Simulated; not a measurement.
**ZrTiN2: band edges up the ladder**

Aim: the gap, band edges and levels at named points of ZrTiN2.

Method: DFT PBEsol, scalar-relativistic, plane waves, PAW.

That is the level of the relaxation; later steps name their own.

**1. The system as given**

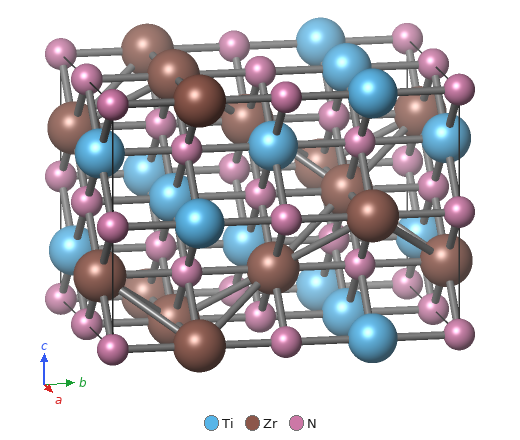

The starting structure, seen slightly off an axis (titanium blue, zirconium brown, nitrogen pink). Atoms on the faces are drawn again on the opposite ones. The cell drawn here is the conventional one.

As a file:

```cif
data_structure
_symmetry_space_group_name_H-M 'P 1'
_symmetry_Int_Tables_number 1
_cell_length_a 6.3728
_cell_length_b 6.3728
_cell_length_c 6.3728
_cell_angle_alpha 60.000
_cell_angle_beta 60.000
_cell_angle_gamma 60.000
_cell_volume 183.01
loop_
_atom_site_label
_atom_site_type_symbol
_atom_site_fract_x
_atom_site_fract_y
_atom_site_fract_z
_atom_site_occupancy
Ti1 Ti 0.75000 0.75000 0.75000 1
Ti2 Ti 0.25000 0.75000 0.75000 1
Ti3 Ti 0.75000 0.25000 0.75000 1
Zr1 Zr 0.75000 0.75000 0.25000 1
Zr2 Zr 0.25000 0.25000 0.75000 1
Ti4 Ti 0.25000 0.75000 0.25000 1
Zr3 Zr 0.75000 0.25000 0.25000 1
Zr4 Zr 0.25000 0.25000 0.25000 1
N1 N 0.00000 0.00000 0.00000 1
N2 N 0.50000 0.00000 0.00000 1
N3 N 0.00000 0.50000 0.00000 1
N4 N 0.00000 0.00000 0.50000 1
N5 N 0.50000 0.50000 0.00000 1
N6 N 0.50000 0.00000 0.50000 1
N7 N 0.00000 0.50000 0.50000 1
N8 N 0.50000 0.50000 0.50000 1
```

**2. A first look at the start**

Input file input.yaml:

```yaml
crystal:
  lattice:
    - [-4.50627439, 4.50627439, 0.0]
    - [-4.50627439, 0.0, 4.50627439]
    - [0.0, 4.50627439, 4.50627439]
  atoms:
    - { symbol: Ti, position: [0.75, 0.75, 0.75] }
    - { symbol: Ti, position: [0.25, 0.75, 0.75] }
    - { symbol: Ti, position: [0.75, 0.25, 0.75] }
    - { symbol: Zr, position: [0.75, 0.75, 0.25] }
    - { symbol: Zr, position: [0.25, 0.25, 0.75] }
    - { symbol: Ti, position: [0.25, 0.75, 0.25] }
    - { symbol: Zr, position: [0.75, 0.25, 0.25] }
    - { symbol: Zr, position: [0.25, 0.25, 0.25] }
    - { symbol: "N", position: [0.0, 0.0, 0.0] }
    - { symbol: "N", position: [0.5, 0.0, 0.0] }
    - { symbol: "N", position: [0.0, 0.5, 0.0] }
    - { symbol: "N", position: [0.0, 0.0, 0.5] }
    - { symbol: "N", position: [0.5, 0.5, 0.0] }
    - { symbol: "N", position: [0.5, 0.0, 0.5] }
    - { symbol: "N", position: [0.0, 0.5, 0.5] }
    - { symbol: "N", position: [0.5, 0.5, 0.5] }
basis:
  ecutwfc: 420
kpoints:
  mp_grid: { grid: [4, 4, 4] }
hamiltonian:
  xc: pbesol
scf:
  occupations: { method: gaussian, width: 0.1 }
output:
  forces: true
  stress: true
  eigenvalues: true
```

Run with:

```
$ dft run input.yaml --threads 4 --pin off --max-ram 10240MiB --backend cpu --events-out ev --progress --plain --runs-dir out
```

The log of the run, shortened:

```text
[...]
SCF converged after 7 iterations
Free energy (F): -29466.736197 eV
[...]
E sigma→0 (E₀):  -29466.699141 eV
Entropy (-TS):   -0.074112 eV (-4.632 meV/atom)
Fermi energy:    16.130226 eV
[...]
--- Forces (eV/Å), atoms counted from 1 ---
  atom   1  Ti    -0.00000000     0.00000000     0.00000000
  atom   2  Ti    -0.00000000     0.00000000     0.00000000
  atom   3  Ti    -0.00000000     0.00000000     0.00000000
  atom   4  Zr    -0.00000000     0.00000000     0.00000000
  atom   5  Zr    -0.00000000     0.00000000     0.00000000
  atom   6  Ti    -0.00000000     0.00000000     0.00000000
  atom   7  Zr    -0.00000000     0.00000000     0.00000000
  atom   8  Zr    -0.00000000     0.00000000     0.00000000
[...]
--- Stress (GPa, compression-positive) ---
      -16.248766      -0.506361       0.000000
       -0.506361     -16.248766      -0.000000
        0.000000      -0.000000     -15.921572
  P = ⅓ Tr σ = -16.1397 GPa (-161.397 kbar)
--- Band table (eV; the first three rows and the last of 18) ---
[...]
```

It took 9.2 s on 4 threads of Arm Neoverse N1, shared host; peak memory 0.81 GiB.

From the probe: pressure -16.1 GPa, largest force 0.72 eV/Å, gap on this mesh none (metal). With stress or forces this large, a rough relaxation on a coarse mesh goes ahead of the careful one.

[end of part 1 of 4]
